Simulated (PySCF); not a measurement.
## Ge3H6: EPR calculation

- system: Ge3H6, multiplicity 3
- method: UKS B3LYP, def2-TZVP-core on Ge, pcH-1 on H, non-relativistic, mean-field spin-orbit, GIAO (PySCF 2.14.0)

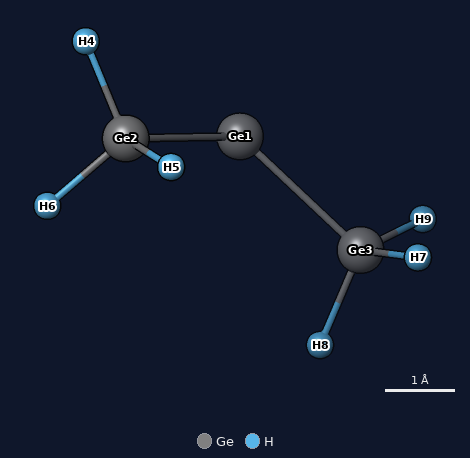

Fig. 1: The input geometry (ball-and-stick view, seen at a tilt; atoms are numbered from 1 in the order of the input). Sticks mark near contacts. Bond lengths as drawn: Ge–Ge 2.43 Å and Ge–H 1.54 Å.

Input:
```
{"job": {"kind": "epr"}, "charge": 0, "multiplicity": 3}
Ge    -0.976262     0.616947     0.041329
Ge    -0.717485    -1.199025     1.636369
Ge     0.671622     1.219710    -1.640365
H     -1.674730    -0.951136     2.815726
H      0.735500    -1.233487     2.155069
H     -1.053630    -2.561260     0.995720
H      2.036924     1.501891    -0.979562
H      0.842008     0.091613    -2.678991
H      0.180401     2.491645    -2.353870
```

The first line tells a small driver script what to run in PySCF; the rest is the geometry in Å.

Run on 1 CPU thread, shared host.

Launch command:
```bash
OMP_NUM_THREADS=1 python <driver script> task.json out
```

Log:
```
UKS, coarse grid
  cycle   1  E = -6234.59845522  |g| = 2.25e+00
  cycle   2  E = -6234.55232786  |g| = 1.34e+00
  cycle   3  E = -6234.70844880  |g| = 5.68e-01
  cycle   4  E = -6234.74929685  |g| = 2.58e-02
  cycle   5  E = -6234.74947397  |g| = 7.10e-03
  cycle   6  E = -6234.74950824  |g| = 1.37e-03
  cycle   7  E = -6234.74950911  |g| = 6.95e-04
UKS, final grid
  cycle   1  E = -6234.74953760  |g| = 6.49e-04
  cycle   2  E = -6234.74953757  |g| = 8.27e-04
  cycle   3  E = -6234.74953766  |g| = 3.50e-05
  cycle   4  E = -6234.74953767  |g| = 1.85e-05
E = -6234.74953767 Eh   <S^2> = 2.0033 (exact 2.0000)
g shifts (ppm)      1          2          3
  rmc          -141       -141       -141
  gc             20          1         10
  oz_so       -6020      16101      17758
  total       -6141      15961      17627
hyperfine (MHz)  atom isotope    a_iso     a_fc   dipolar eigenvalues
    0  73Ge     -92.63     -96.57    -24.24     -9.20     33.44
    1  73Ge     -11.76     -11.92     -5.19      2.30      2.89
    2  73Ge     -11.83     -12.00     -5.15      2.27      2.88
    3    1H      -1.53      -1.53     -1.88     -1.39      3.27
    4    1H      43.17      43.16     -1.94     -0.62      2.56
    5    1H      36.93      36.92     -1.98     -0.72      2.70
    6    1H      41.60      41.59     -1.96     -0.65      2.61
    7    1H      41.32      41.31     -1.96     -0.66      2.62
    8    1H      -4.42      -4.42     -1.87     -1.45      3.32
zero-field splitting (cm-1)  D = -534.6563  E = -0.4001  (spin-spin 0.1225, spin-orbit -534.7788)
```

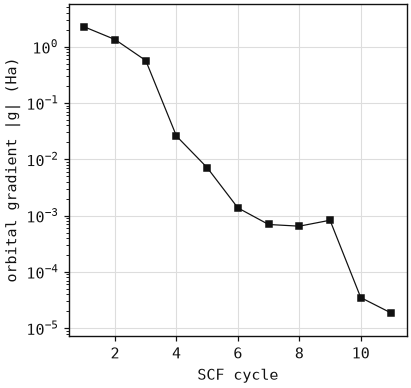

Fig. 2: Convergence of the self-consistent field: orbital gradient |g| against the SCF cycle. All cycles printed in the log are drawn one after another.

Key numbers:

| quantity | value |
| --- | --- |
| outcome | converged |
| total energy | −6234.749538 hartree |
| ⟨S²⟩ | 2.003 |
| isotropic g | 2.0115 |
| wall time | 8.4 min |
| peak memory | 1.3 GiB |

Hardware: one thread of Arm Neoverse V1. The machine was shared with other jobs.
